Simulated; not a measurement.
## Si2H7Cl3O: geometry relaxation (part 4 of 4)

Continued. System: Si2H7Cl3O. Method: RKS PBE0-D4/def2-TZVP. The geometry is a transition state displaced along its imaginary mode. The reaction was set up to form Si1–Cl7, H6–O9 and Si2–H8 and to break Si1–Si2, H6–Cl7 and H8–O9 (atoms counted from 1 in the order of the input); sticks are drawn by distance alone.

Geometry of the input (Å):
```
Si -1.3992  -0.1767  0.0013
Si 0.8466  0.4185  -1.1592
Cl -1.4231  -1.4873  -1.7243
Cl -2.9012  1.0475  -0.6778
H  -1.6734  -1.1970  0.9987
H  0.6023  -0.1189  2.0091
Cl -0.8377  1.3499  1.5559
H  0.4717  -0.4007  0.1505
O  1.0883  -0.8202  1.6648
H  1.8385  1.2684  -0.4708
H  -0.0734  1.2962  -1.9489
H  1.4521  -0.6264  -1.9984
H  2.0085  -0.5533  1.5992
```

### Trajectory as extended XYZ, continued
```
13
Properties=species:S:1:pos:R:3:forces:R:3 step=44 energy=-55469.84556
Si   -2.2735   -0.2304    0.5886    0.0351  -0.0163   0.0031
Si    1.8988    0.7434   -1.5741    0.0056   0.0411  -0.0446
Cl   -1.2960   -1.2619   -0.8751   -0.0182  -0.0042  -0.0170
Cl   -4.1563    0.1579   -0.0911    0.0165   0.0014   0.0040
H    -2.3714   -1.0146    1.8205   -0.0122   0.0094  -0.0073
H     0.8012   -0.2558    2.1240   -0.0372  -0.0782  -0.0253
Cl   -1.3495    1.5574    0.9039   -0.0263   0.0145   0.0025
H     1.7981    0.3157   -0.1551   -0.0017   0.0055   0.0026
O     0.3103   -1.0756    2.0096    0.0710   0.0168  -0.0042
H     3.1023    1.6060   -1.7283   -0.0513  -0.0370   0.0005
H     0.6799    1.5018   -1.9568    0.0603  -0.0358   0.0235
H     2.0418   -0.4625   -2.4312   -0.0114   0.0275   0.0182
H     0.8144   -1.5813    1.3652   -0.0303   0.0553   0.0442
13
Properties=species:S:1:pos:R:3:forces:R:3 step=45 energy=-55469.84730
Si   -2.2696   -0.2361    0.5858    0.0014   0.0032   0.0048
Si    1.9017    0.7421   -1.5695    0.0023   0.0017  -0.0013
Cl   -1.2847   -1.2585   -0.8794   -0.0022   0.0022  -0.0024
Cl   -4.1505    0.1470   -0.1005    0.0011  -0.0016  -0.0028
H    -2.3714   -1.0223    1.8155   -0.0003  -0.0031  -0.0031
H     0.7847   -0.2457    2.1170   -0.0007  -0.0026   0.0015
Cl   -1.3619    1.5582    0.9128   -0.0030  -0.0009  -0.0020
H     1.8274    0.3241   -0.1453    0.0029   0.0035  -0.0015
O     0.3195   -1.0811    2.0235    0.0027   0.0003   0.0000
H     3.1113    1.5831   -1.7583   -0.0022  -0.0058  -0.0008
H     0.6885    1.5159   -1.9233    0.0013   0.0019   0.0024
H     2.0021   -0.4688   -2.4224   -0.0053  -0.0007   0.0022
H     0.8031   -1.5578    1.3439    0.0019   0.0018   0.0031
13
Properties=species:S:1:pos:R:3:forces:R:3 step=46 energy=-55469.84817
Si   -2.2690   -0.2462    0.5749    0.0015   0.0070  -0.0105
Si    1.8989    0.7409   -1.5594    0.0206  -0.0145  -0.0226
Cl   -1.2630   -1.2414   -0.8954   -0.0020   0.0072   0.0106
Cl   -4.1501    0.1177   -0.1214   -0.0028  -0.0002   0.0009
H    -2.3687   -1.0458    1.7960    0.0042  -0.0007  -0.0016
H     0.7754   -0.2338    2.1359   -0.0059   0.0013   0.0086
Cl   -1.3881    1.5580    0.9229   -0.0025  -0.0154  -0.0010
H     1.8641    0.3531   -0.1236    0.0082  -0.0003  -0.0251
O     0.3259   -1.0750    2.0197    0.0362  -0.0166  -0.0462
H     3.1460    1.5137   -1.8137   -0.0636  -0.0377   0.0049
H     0.7104    1.5732   -1.8698    0.0353  -0.0137  -0.0031
H     1.8960   -0.4909   -2.3951    0.0002   0.0665   0.0454
H     0.8221   -1.5236    1.3288   -0.0295   0.0171   0.0398
13
Properties=species:S:1:pos:R:3:forces:R:3 step=47 energy=-55469.84868
Si   -2.2712   -0.2479    0.5694   -0.0088   0.0070  -0.0069
Si    1.8987    0.7410   -1.5587    0.0017   0.0006  -0.0176
Cl   -1.2658   -1.2390   -0.9036    0.0062   0.0077   0.0131
Cl   -4.1544    0.1120   -0.1233   -0.0070  -0.0013  -0.0005
H    -2.3672   -1.0495    1.7895    0.0063  -0.0014  -0.0012
H     0.7791   -0.2344    2.1536   -0.0267  -0.0350  -0.0001
Cl   -1.3965    1.5585    0.9190    0.0056  -0.0137  -0.0008
H     1.8729    0.3525   -0.1240    0.0004   0.0001  -0.0058
O     0.3268   -1.0728    2.0225    0.0584   0.0149  -0.0474
H     3.1500    1.4981   -1.8242   -0.0211  -0.0132   0.0014
H     0.7200    1.5880   -1.8631    0.0196  -0.0104   0.0047
H     1.8753   -0.4878   -2.3934   -0.0005   0.0224   0.0171
H     0.8324   -1.5185    1.3363   -0.0341   0.0223   0.0441
13
Properties=species:S:1:pos:R:3:forces:R:3 step=48 energy=-55469.84895
Si   -2.2733   -0.2503    0.5662    0.0013  -0.0056   0.0023
Si    1.9007    0.7405   -1.5576   -0.0034  -0.0071  -0.0020
Cl   -1.2586   -1.2331   -0.9054   -0.0066   0.0032  -0.0009
Cl   -4.1583    0.1041   -0.1244    0.0059  -0.0014  -0.0022
H    -2.3641   -1.0550    1.7846   -0.0035  -0.0020  -0.0001
H     0.7642   -0.2297    2.1591   -0.0229  -0.0263   0.0041
Cl   -1.4010    1.5558    0.9211    0.0002   0.0036   0.0004
H     1.8873    0.3551   -0.1219    0.0037   0.0000  -0.0049
O     0.3237   -1.0730    2.0204    0.0616   0.0124  -0.0437
H     3.1562    1.4805   -1.8422    0.0049  -0.0011   0.0018
H     0.7310    1.6022   -1.8481   -0.0049   0.0040  -0.0006
H     1.8501   -0.4880   -2.3894    0.0004   0.0035   0.0055
H     0.8419   -1.5091    1.3375   -0.0366   0.0169   0.0402
13
Properties=species:S:1:pos:R:3:forces:R:3 step=49 energy=-55469.84907
Si   -2.2761   -0.2536    0.5650    0.0026  -0.0031  -0.0049
Si    1.9022    0.7400   -1.5566    0.0009  -0.0114   0.0024
Cl   -1.2592   -1.2298   -0.9091   -0.0008  -0.0001   0.0008
Cl   -4.1605    0.0984   -0.1282    0.0005   0.0014   0.0008
H    -2.3676   -1.0622    1.7808   -0.0001  -0.0013   0.0022
H     0.7622   -0.2253    2.1650   -0.0204  -0.0185   0.0050
Cl   -1.4075    1.5534    0.9249   -0.0020   0.0026   0.0018
H     1.8991    0.3566   -0.1201    0.0020   0.0002  -0.0051
O     0.3255   -1.0689    2.0181    0.0524   0.0083  -0.0385
H     3.1633    1.4652   -1.8538    0.0032   0.0005   0.0004
H     0.7391    1.6141   -1.8361   -0.0056   0.0048  -0.0021
H     1.8303   -0.4893   -2.3855    0.0002   0.0050   0.0040
H     0.8491   -1.4986    1.3355   -0.0327   0.0116   0.0331
13
Properties=species:S:1:pos:R:3:forces:R:3 step=50 energy=-55469.84913
Si   -2.2775   -0.2572    0.5641   -0.0012  -0.0018   0.0002
Si    1.9040    0.7390   -1.5560    0.0046  -0.0064   0.0007
Cl   -1.2577   -1.2275   -0.9118   -0.0001   0.0016   0.0005
Cl   -4.1621    0.0936   -0.1292   -0.0023  -0.0012  -0.0011
H    -2.3684   -1.0691    1.7777    0.0010  -0.0006   0.0005
H     0.7544   -0.2197    2.1699   -0.0144  -0.0121   0.0044
Cl   -1.4151    1.5516    0.9298    0.0030   0.0020   0.0006
H     1.9103    0.3559   -0.1196   -0.0012   0.0002  -0.0020
O     0.3258   -1.0659    2.0154    0.0331   0.0096  -0.0225
H     3.1707    1.4507   -1.8637   -0.0026  -0.0001  -0.0002
H     0.7475    1.6254   -1.8257   -0.0001   0.0002  -0.0005
H     1.8127   -0.4899   -2.3834   -0.0002   0.0051   0.0017
H     0.8553   -1.4867    1.3323   -0.0197   0.0036   0.0177
13
Properties=species:S:1:pos:R:3:forces:R:3 step=51 energy=-55469.84916
Si   -2.2787   -0.2586    0.5650    0.0022  -0.0021  -0.0009
Si    1.9059    0.7375   -1.5563    0.0007   0.0028  -0.0021
Cl   -1.2590   -1.2252   -0.9131    0.0028  -0.0008  -0.0014
Cl   -4.1637    0.0906   -0.1283   -0.0020   0.0014   0.0024
H    -2.3682   -1.0728    1.7773   -0.0007   0.0017  -0.0003
H     0.7502   -0.2168    2.1742   -0.0077  -0.0051   0.0026
Cl   -1.4170    1.5504    0.9330   -0.0025   0.0014  -0.0001
H     1.9140    0.3518   -0.1208   -0.0013  -0.0003   0.0010
O     0.3245   -1.0629    2.0124    0.0117   0.0079  -0.0026
H     3.1739    1.4464   -1.8654   -0.0019  -0.0006   0.0003
H     0.7513    1.6279   -1.8224    0.0027  -0.0025   0.0016
H     1.8092   -0.4891   -2.3858    0.0001  -0.0004  -0.0013
H     0.8576   -1.4791    1.3300   -0.0042  -0.0035   0.0006
13
Properties=species:S:1:pos:R:3:forces:R:3 step=52 energy=-55469.84918
Si   -2.2789   -0.2590    0.5652   -0.0017   0.0004  -0.0004
Si    1.9072    0.7363   -1.5570   -0.0025   0.0064  -0.0023
Cl   -1.2584   -1.2230   -0.9140    0.0013  -0.0007   0.0000
Cl   -4.1649    0.0891   -0.1262   -0.0004  -0.0001   0.0010
H    -2.3674   -1.0738    1.7772    0.0009   0.0011  -0.0011
H     0.7448   -0.2155    2.1775   -0.0017  -0.0014   0.0013
Cl   -1.4195    1.5510    0.9338   -0.0002  -0.0006   0.0007
H     1.9151    0.3479   -0.1222   -0.0001  -0.0011   0.0020
O     0.3253   -1.0640    2.0132   -0.0027   0.0072   0.0053
H     3.1752    1.4452   -1.8654    0.0004  -0.0005   0.0009
H     0.7531    1.6278   -1.8209    0.0019  -0.0020   0.0014
H     1.8093   -0.4884   -2.3890    0.0003  -0.0034  -0.0022
H     0.8590   -1.4737    1.3277    0.0043  -0.0051  -0.0067
13
Properties=species:S:1:pos:R:3:forces:R:3 step=53 energy=-55469.84919
Si   -2.2794   -0.2589    0.5652   -0.0003   0.0024   0.0030
Si    1.9078    0.7352   -1.5578   -0.0029   0.0053   0.0000
Cl   -1.2585   -1.2221   -0.9144   -0.0013   0.0004   0.0000
Cl   -4.1662    0.0886   -0.1244    0.0010  -0.0013  -0.0010
H    -2.3668   -1.0738    1.7772    0.0006  -0.0002  -0.0014
H     0.7444   -0.2156    2.1815    0.0014   0.0012  -0.0002
Cl   -1.4210    1.5516    0.9343   -0.0002  -0.0011  -0.0008
H     1.9143    0.3440   -0.1238    0.0004  -0.0011   0.0017
O     0.3249   -1.0630    2.0121   -0.0078   0.0024   0.0081
H     3.1755    1.4459   -1.8630    0.0009   0.0000   0.0003
H     0.7532    1.6263   -1.8208    0.0014  -0.0012   0.0004
H     1.8119   -0.4878   -2.3924    0.0001  -0.0033  -0.0025
H     0.8599   -1.4704    1.3263    0.0065  -0.0033  -0.0076
13
Properties=species:S:1:pos:R:3:forces:R:3 step=54 energy=-55469.84919
Si   -2.2797   -0.2585    0.5654   -0.0008   0.0012   0.0017
Si    1.9083    0.7341   -1.5585   -0.0015   0.0019   0.0014
Cl   -1.2591   -1.2204   -0.9151    0.0000   0.0007   0.0002
Cl   -4.1672    0.0869   -0.1232    0.0010  -0.0002  -0.0003
H    -2.3654   -1.0741    1.7770    0.0001   0.0003  -0.0005
H     0.7428   -0.2154    2.1860    0.0037   0.0012  -0.0019
Cl   -1.4228    1.5527    0.9347   -0.0004  -0.0023  -0.0010
H     1.9139    0.3393   -0.1254    0.0003  -0.0008   0.0007
O     0.3250   -1.0627    2.0119   -0.0085  -0.0018   0.0055
H     3.1761    1.4457   -1.8609    0.0008   0.0005  -0.0001
H     0.7536    1.6254   -1.8200    0.0005  -0.0001  -0.0003
H     1.8134   -0.4870   -2.3962   -0.0003  -0.0017  -0.0016
H     0.8609   -1.4659    1.3242    0.0051   0.0011  -0.0036
13
Properties=species:S:1:pos:R:3:forces:R:3 step=55 energy=-55469.84920
Si   -2.2803   -0.2587    0.5655    0.0008   0.0020  -0.0006
Si    1.9086    0.7331   -1.5588    0.0003  -0.0011   0.0010
Cl   -1.2589   -1.2190   -0.9156   -0.0004  -0.0006   0.0000
Cl   -4.1681    0.0855   -0.1229    0.0005  -0.0006   0.0001
H    -2.3650   -1.0747    1.7768   -0.0004   0.0000   0.0001
H     0.7420   -0.2150    2.1903    0.0032  -0.0013  -0.0033
Cl   -1.4245    1.5529    0.9347   -0.0004  -0.0010   0.0003
H     1.9144    0.3353   -0.1264    0.0000  -0.0001  -0.0007
O     0.3253   -1.0619    2.0113   -0.0045  -0.0038   0.0014
H     3.1770    1.4443   -1.8599   -0.0001   0.0003  -0.0002
H     0.7545    1.6258   -1.8182    0.0001   0.0002  -0.0002
H     1.8127   -0.4864   -2.3990   -0.0004   0.0006   0.0000
H     0.8624   -1.4611    1.3221    0.0013   0.0054   0.0021
13
Properties=species:S:1:pos:R:3:forces:R:3 step=56 energy=-55469.84920
Si   -2.2805   -0.2589    0.5654    0.0004   0.0003  -0.0005
Si    1.9087    0.7327   -1.5588    0.0012  -0.0022  -0.0001
Cl   -1.2590   -1.2190   -0.9157    0.0003  -0.0003   0.0001
Cl   -4.1683    0.0847   -0.1231   -0.0001   0.0002   0.0001
H    -2.3650   -1.0750    1.7766   -0.0002   0.0000   0.0005
H     0.7415   -0.2148    2.1927    0.0021  -0.0026  -0.0033
Cl   -1.4251    1.5529    0.9348   -0.0003  -0.0003  -0.0001
H     1.9149    0.3332   -0.1269   -0.0003   0.0003  -0.0012
O     0.3254   -1.0614    2.0112   -0.0014  -0.0035  -0.0010
H     3.1775    1.4433   -1.8597   -0.0006   0.0000   0.0000
H     0.7552    1.6265   -1.8169   -0.0001   0.0002   0.0002
H     1.8116   -0.4859   -2.4004   -0.0002   0.0018   0.0009
H     0.8630   -1.4582    1.3208   -0.0007   0.0062   0.0044
13
Properties=species:S:1:pos:R:3:forces:R:3 step=57 energy=-55469.84920
Si   -2.2807   -0.2593    0.5653    0.0002  -0.0016  -0.0009
Si    1.9090    0.7320   -1.5591    0.0012  -0.0025  -0.0015
Cl   -1.2586   -1.2191   -0.9156    0.0005  -0.0003  -0.0001
Cl   -4.1685    0.0833   -0.1236   -0.0007   0.0006   0.0000
H    -2.3652   -1.0754    1.7765   -0.0001   0.0000   0.0007
H     0.7400   -0.2145    2.1967    0.0000  -0.0040  -0.0025
Cl   -1.4262    1.5528    0.9348    0.0003   0.0013   0.0001
H     1.9159    0.3298   -0.1279   -0.0003   0.0005  -0.0014
O     0.3255   -1.0610    2.0110    0.0026  -0.0013  -0.0027
H     3.1786    1.4414   -1.8598   -0.0010  -0.0006   0.0003
H     0.7566    1.6281   -1.8144   -0.0001   0.0000   0.0006
H     1.8091   -0.4848   -2.4030    0.0002   0.0028   0.0018
H     0.8645   -1.4532    1.3190   -0.0027   0.0052   0.0054
13
Properties=species:S:1:pos:R:3:forces:R:3 step=58 energy=-55469.84921
Si   -2.2807   -0.2598    0.5651   -0.0009  -0.0014  -0.0003
Si    1.9093    0.7313   -1.5597    0.0007  -0.0019  -0.0018
Cl   -1.2581   -1.2195   -0.9155    0.0005  -0.0001   0.0004
Cl   -4.1686    0.0822   -0.1240   -0.0008   0.0002  -0.0004
H    -2.3653   -1.0757    1.7765    0.0002  -0.0003   0.0003
H     0.7383   -0.2143    2.2015   -0.0019  -0.0045  -0.0013
Cl   -1.4270    1.5526    0.9345    0.0011   0.0017   0.0001
H     1.9169    0.3259   -0.1294   -0.0002   0.0003  -0.0010
O     0.3255   -1.0608    2.0115    0.0050   0.0013  -0.0036
H     3.1796    1.4398   -1.8599   -0.0010  -0.0007   0.0003
H     0.7579    1.6296   -1.8118    0.0001  -0.0002   0.0005
H     1.8069   -0.4833   -2.4063    0.0003   0.0026   0.0017
H     0.8653   -1.4479    1.3173   -0.0032   0.0030   0.0049
13
Properties=species:S:1:pos:R:3:forces:R:3 step=59 energy=-55469.84921
Si   -2.2810   -0.2601    0.5651    0.0014  -0.0030   0.0000
Si    1.9096    0.7307   -1.5605   -0.0006  -0.0005  -0.0007
Cl   -1.2574   -1.2202   -0.9146   -0.0005   0.0002  -0.0008
Cl   -4.1687    0.0808   -0.1248    0.0004   0.0010   0.0001
H    -2.3655   -1.0756    1.7768   -0.0006   0.0005   0.0003
H     0.7360   -0.2146    2.2068   -0.0036  -0.0041   0.0002
Cl   -1.4274    1.5526    0.9341   -0.0009   0.0015  -0.0002
H     1.9178    0.3215   -0.1314    0.0002   0.0000  -0.0002
O     0.3248   -1.0605    2.0111    0.0074   0.0040  -0.0022
H     3.1804    1.4384   -1.8598   -0.0004  -0.0003   0.0001
H     0.7591    1.6312   -1.8090    0.0005  -0.0003   0.0001
H     1.8049   -0.4814   -2.4103    0.0002   0.0012   0.0006
H     0.8674   -1.4428    1.3164   -0.0036   0.0000   0.0027
13
Properties=species:S:1:pos:R:3:forces:R:3 step=60 energy=-55469.84921
Si   -2.2807   -0.2601    0.5650   -0.0006  -0.0004  -0.0012
Si    1.9094    0.7307   -1.5608   -0.0004   0.0001  -0.0002
Cl   -1.2572   -1.2203   -0.9146    0.0002   0.0001   0.0004
Cl   -4.1684    0.0810   -0.1251    0.0000   0.0000   0.0002
H    -2.3655   -1.0754    1.7769    0.0002   0.0004   0.0001
H     0.7354   -0.2146    2.2074   -0.0026  -0.0031   0.0004
Cl   -1.4276    1.5529    0.9336    0.0005  -0.0005   0.0004
H     1.9178    0.3207   -0.1319    0.0000  -0.0001   0.0001
O     0.3253   -1.0612    2.0123    0.0049   0.0039  -0.0022
H     3.1803    1.4385   -1.8598    0.0001   0.0002   0.0000
H     0.7589    1.6313   -1.8086    0.0003  -0.0002   0.0001
H     1.8049   -0.4809   -2.4112   -0.0001   0.0001   0.0000
H     0.8673   -1.4426    1.3167   -0.0025  -0.0004   0.0018
```

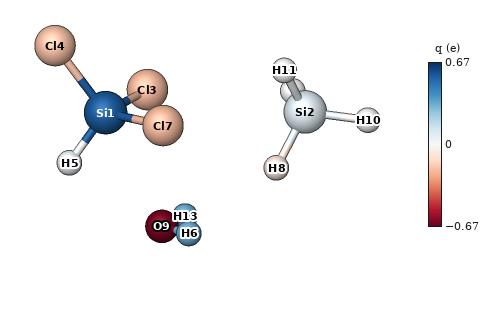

Mulliken charges, as the colour of each atom (ball-and-stick view, seen at a tilt; atoms are numbered from 1 in the order of the input; Mulliken charges depend strongly on the basis). By element: Si +0.08 to +0.56, Cl −0.21 to −0.19, H −0.08 to +0.33 and O −0.64 e.

### Summary

```json
{"quantity": "outcome", "value": "converged"}
{"quantity": "total energy", "value": "−55469.8492 eV"}
{"quantity": "mean-field energy", "value": "−55469.5171 eV"}
{"quantity": "dispersion energy", "value": "−0.3321 eV"}
{"quantity": "SCF solution under orbital rotations", "value": "stable"}
{"quantity": "largest force (length of the vector) at the end", "value": "0.007 eV/Å"}
{"quantity": "dipole moment", "value": "1.79 D"}
{"quantity": "hardware", "value": "4 CPU threads and a GPU, shared host"}
{"quantity": "wall time", "value": "2.2 min (CPU time 3.2 min)"}
{"quantity": "peak memory", "value": "0.94 GiB"}
```

Hardware: one NVIDIA H100 GPU, with 4 threads of AMD EPYC 7R13. The machine and GPU were shared with other jobs. The program was a development build.
